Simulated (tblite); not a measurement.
**Run report: C₂H₅F₃NSi, frequency calculation**

C₂H₅F₃NSi, multiplicity 2, computed with GFN2-xTB harmonic vibrations, gas phase (tblite 0.8.0).

It belongs to a series of runs on one base structure; here: H removed from sp3 C.

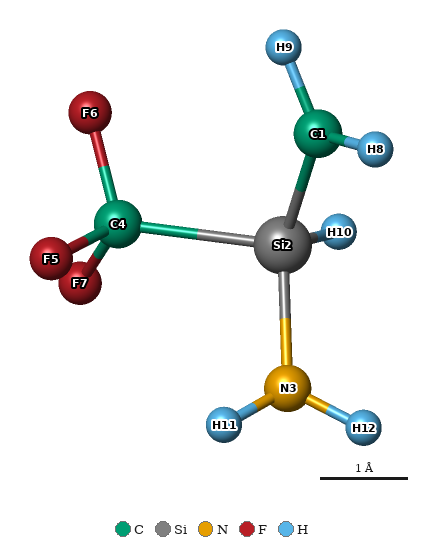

*The structure (ball-and-stick view, seen at a tilt; atoms are numbered from 1 in the order of the input).*

### The input
```
{"job": {"kind": "ir", "xc": "GFN2-xTB", "basis": "xTB"}, "charge": 0, "multiplicity": 2}
C     -0.204938     1.773675     0.525929
Si     0.321871     0.305227    -0.457825
N      1.677495    -0.615802     0.041443
C     -1.128414    -0.980036    -0.220103
F     -1.160161    -1.509169     1.023773
F     -2.345074    -0.431685    -0.417912
F     -1.054319    -2.028129    -1.062315
H      0.481308     2.349776     1.122641
H     -1.220772     2.130409     0.542384
H      0.415798     0.514255    -1.902226
H      1.610236    -1.267428     0.807436
H      2.608168    -0.241778    -0.029250
```

The first line tells a small driver script what to run in tblite; the rest is the geometry in Å.

Hardware: 1 CPU thread, shared host.

Run as:
```bash
OMP_NUM_THREADS=1 python <driver script> task.json out
```

### The program's output
```
mode    cm-1     km/mol
  1      29.3      0.19
  2     102.6      3.57
  3     124.0      1.92
  4     144.4      1.24
  5     178.2      2.39
  6     193.1      8.03
  7     251.3      5.03
  8     267.8     12.68
  9     377.4     41.45
 10     431.6    198.94
 11     460.6     11.61
 12     463.4      6.14
 13     545.7    116.52
 14     612.6     26.73
 15     650.0     25.07
 16     655.6     70.58
 17     718.4     42.06
 18     799.6     94.78
 19     814.5     74.38
 20     951.0    113.09
 21    1021.8    252.54
 22    1031.7    252.47
 23    1135.4    157.39
 24    1378.2      3.54
 25    1501.4     59.91
 26    2260.1    203.50
 27    3091.0      0.91
 28    3132.8     10.60
 29    3471.7     18.03
 30    3521.3      1.70
```

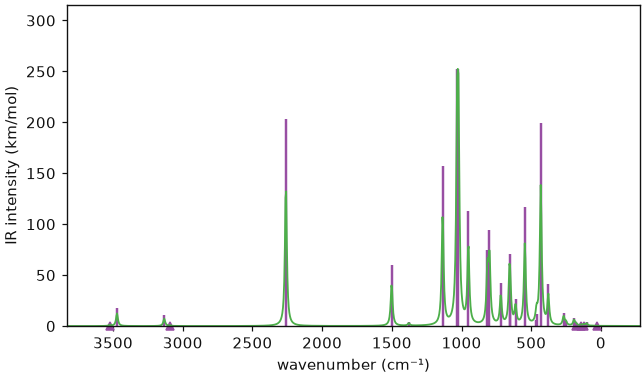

*Harmonic infrared spectrum, unscaled: sticks (degenerate modes added up, dark ones marked on the axis) with a Lorentzian envelope of 16 cm⁻¹ full width, scaled to the tallest stick.*

30 modes from 29 to 3521 cm⁻¹, none imaginary. The strongest line is at 1022 cm⁻¹ (253 km/mol).

### Results in brief

- outcome: converged
- total energy: −696.9618 eV
- zero-point energy: 43.3400 kcal/mol
- peak memory: 0.18 GiB

Cost: the GFN2-xTB harmonic vibrations run behind this (12 atoms in its input) needed 0.27 s of wall time on one thread of Arm Neoverse V2. The machine was shared, so the time is rough.
